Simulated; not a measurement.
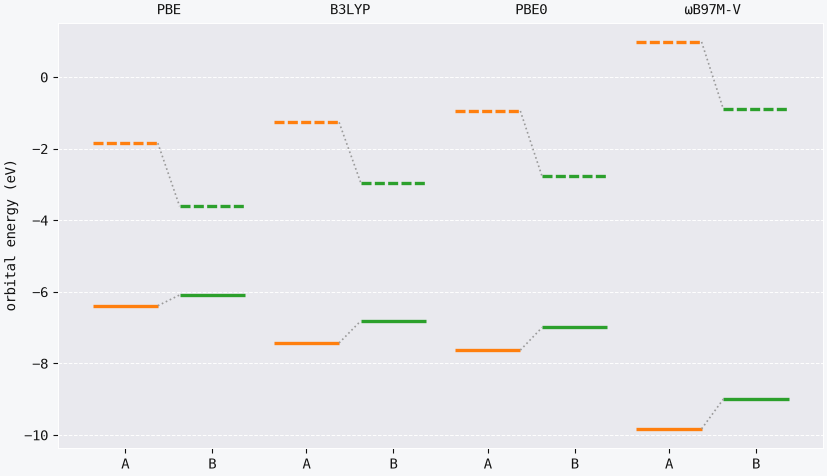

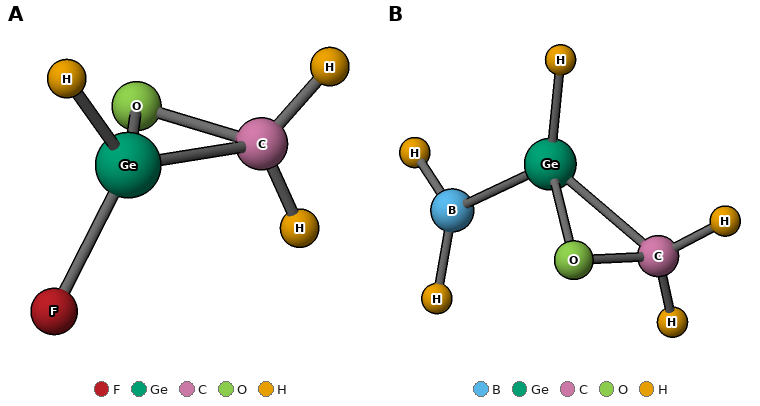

One change: A, CH₃FGeO (SMILES [F][Ge@H]1[CH2][O]1), becomes B, CH₅BGeO (SMILES [BH2][Ge@@H]1[CH2][O]1). F on Ge is replaced by BH₂. HOMO (solid) and LUMO (dashed) computed in def2-TZVPP at PBE0-D4/def2-TZVP geometries, both minima by their frequencies, gas phase. Empty levels above zero depend strongly on the basis.

Q: What does the change do to HOMO and LUMO?

A: PBE: the HOMO rises by 0.30 eV, the LUMO falls by 1.76 eV, and the separation goes from 4.54 to 2.48 eV. B3LYP: the HOMO rises by 0.62 eV, the LUMO falls by 1.69 eV, and the separation goes from 6.16 to 3.85 eV. PBE0: the HOMO rises by 0.63 eV, the LUMO falls by 1.83 eV, and the separation goes from 6.68 to 4.22 eV. ωB97M-V: the HOMO rises by 0.83 eV, the LUMO falls by 1.88 eV, and the separation goes from 10.81 to 8.10 eV.

Q: Do the functionals agree on the effect?

A: They agree on the direction for both levels; the HOMO shift lies between 0.30 and 0.83 eV and the LUMO shift between −1.88 and −1.69 eV, while the separations themselves differ by up to 6.3 eV between functionals.
